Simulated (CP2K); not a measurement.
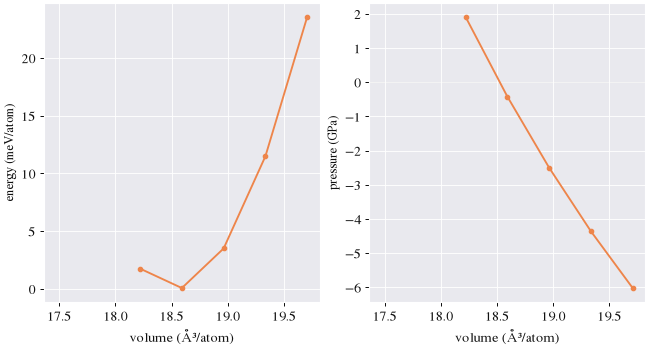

The plot gives the computed energy and pressure against volume for Hf₂Pd₂Se₂Br₂O₃, space group P-3m1 (No. 164) (cell built by us, not taken from a database).

Structure:
```yaml
crystal:
  lattice:
    - [3.72613, 0.00000, 0.00000]
    - [-1.86306, 3.22692, 0.00000]
    - [0.00000, 0.00000, 17.00867]
  atoms:
    - { symbol: Hf, position: [0.66667, 0.33333, 0.93385] }
    - { symbol: Hf, position: [0.33333, 0.66667, 0.06615] }
    - { symbol: Pd, position: [0.00000, 0.00000, 0.30298] }
    - { symbol: Pd, position: [0.00000, 0.00000, 0.69702] }
    - { symbol: Se, position: [0.33333, 0.66667, 0.22649] }
    - { symbol: Se, position: [0.66667, 0.33333, 0.77351] }
    - { symbol: Br, position: [0.66667, 0.33333, 0.39862] }
    - { symbol: Br, position: [0.33333, 0.66667, 0.60138] }
    - { symbol: O, position: [0.33333, 0.66667, 0.92689] }
    - { symbol: O, position: [0.66667, 0.33333, 0.07311] }
    - { symbol: O, position: [0.00000, 0.00000, 0.00000] }
```

How it was computed, with CP2K 2026.2: DFT in Gaussian orbitals with a plane-wave density, no spin polarisation; energies at scaled volumes of the given cell, shape and fractions fixed, counted from the fit's minimum, third-order Birch-Murnaghan fit. Level: PBE.

k mesh 8×8×2; occupations Fermi–Dirac; smearing width 0.05 eV; potentials GTH PBE with UZH TZVP basis; density cutoff 8163 eV; program settings ngrids 4, basis sets Hf TZVP-MOLOPT-PBE-GTH-q12, basis sets Pd TZVP-MOLOPT-PBE-GTH-q18, basis sets Se TZVP-MOLOPT-PBE-GTH-q6, basis sets Br TZVP-MOLOPT-PBE-GTH-q7.

The points at volume 17.48 Å³/atom and 17.85 Å³/atom are left out of the plot. What values does the calculation give there?

| volume (Å³/atom) | energy (meV/atom) | pressure (GPa) |
| --- | --- | --- |
| 17.48 | 22.75 | 7.42 |
| 17.85 | 9.14 | 4.51 |

Keep in mind: shape and atomic fractions are frozen while scaling, which makes layered, chain and framework solids too stiff.

Time and hardware: the PBE equation of state behind this (11 atoms in its input) needed 9.2 min (wall time) on 6 threads of Arm Neoverse V1. The host was shared with other jobs, which can slow a run.
